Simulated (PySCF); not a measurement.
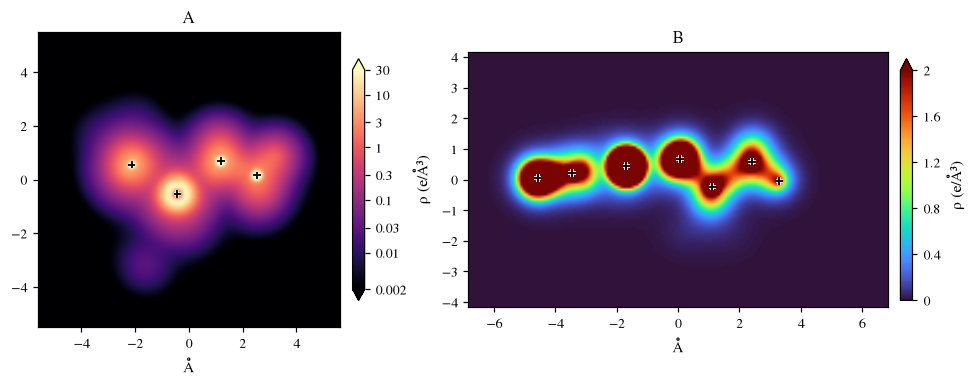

The electron density of 2 systems, each on a plane through atoms (crosses mark nuclei in the plane).

All numbers below come from wB97X-D/def2-SVPD, SCF density, gas phase, scalar-relativistic core potentials on the heavy atoms in PySCF.

System 1: C3H13N3Sn (SMILES [H][Sn]([NH]C)([NH]C)[NH]C), the plane of atoms Sn1, N15 and C16. Geometry: PBE0-D3(BJ)/def2-SVP; core potentials replace the inner electrons of Sn.

```yaml
atoms:
  - { symbol: Sn, position_ang: [0.0012, 0.0004, 0.3675] }
  - { symbol: H, position_ang: [0.0585, -0.0014, 2.0765] }
  - { symbol: N, position_ang: [1.8888, -0.2373, -0.3545] }
  - { symbol: C, position_ang: [2.9594, 0.6685, -0.0111] }
  - { symbol: H, position_ang: [1.9306, -0.5469, -1.3210] }
  - { symbol: H, position_ang: [2.9466, 1.6415, -0.5432] }
  - { symbol: H, position_ang: [2.9253, 0.8990, 1.0669] }
  - { symbol: H, position_ang: [3.9451, 0.2053, -0.1965] }
  - { symbol: N, position_ang: [-0.7696, 1.7719, -0.2709] }
  - { symbol: C, position_ang: [-2.0624, 2.2432, 0.1670] }
  - { symbol: H, position_ang: [-0.5852, 1.9792, -1.2480] }
  - { symbol: H, position_ang: [-2.9347, 1.7511, -0.3100] }
  - { symbol: H, position_ang: [-2.1701, 2.0912, 1.2540] }
  - { symbol: H, position_ang: [-2.1665, 3.3300, -0.0030] }
  - { symbol: N, position_ang: [-1.1694, -1.5388, -0.2647] }
  - { symbol: C, position_ang: [-0.9088, -2.9034, 0.1284] }
  - { symbol: H, position_ang: [-1.4817, -1.4584, -1.2278] }
  - { symbol: H, position_ang: [-0.0675, -3.3981, -0.3990] }
  - { symbol: H, position_ang: [-0.6742, -2.9466, 1.2053] }
  - { symbol: H, position_ang: [-1.8031, -3.5362, -0.0165] }
```

System 2: C5H9CuO2 (SMILES CC(C)(C)[O][Cu]<-[C-]#[O+]), the plane of atoms Cu1, O4 and C5. Geometry: PBE0-D3(BJ)/def2-SVP.

```xyz
17

Cu    1.0052    0.9912    1.9777
C     1.2337    1.1967    3.7390
O     1.3408    1.3012    4.8616
O     0.7877    0.8197    0.2369
C    -0.0269   -0.0135   -0.5220
C    -1.4880    0.1474   -0.0920
C     0.1324    0.3995   -1.9872
C     0.4111   -1.4697   -0.3398
H    -2.1772   -0.4556   -0.7044
H    -1.6041   -0.1625    0.9607
H    -1.7821    1.2053   -0.1702
H    -0.1593    1.4537   -2.1070
H    -0.4816   -0.2166   -2.6626
H     1.1878    0.3067   -2.2834
H     0.2916   -1.7656    0.7161
H     1.4749   -1.5719   -0.6027
H    -0.1742   -2.1667   -0.9606
```

Which map belongs to which system?

Panel A is system 1, C3H13N3Sn: the plane holds Sn, N and C. C–N (1.44 Å): ρ is about 1.9 e/Å³ halfway. Panel B is system 2, C5H9CuO2: the plane holds Cu, C, O and H. C–O (1.13 Å): the density is about 4 e/Å³ at the midpoint.

Of two timed runs behind this (TDDFT wB97X-D/def2-SVPD; inputs of 17 to 20 atoms), the shorter took 2.2 min of wall time and the longer 2.4 min, on one thread of Arm Neoverse V1. The hosts were shared with other jobs.
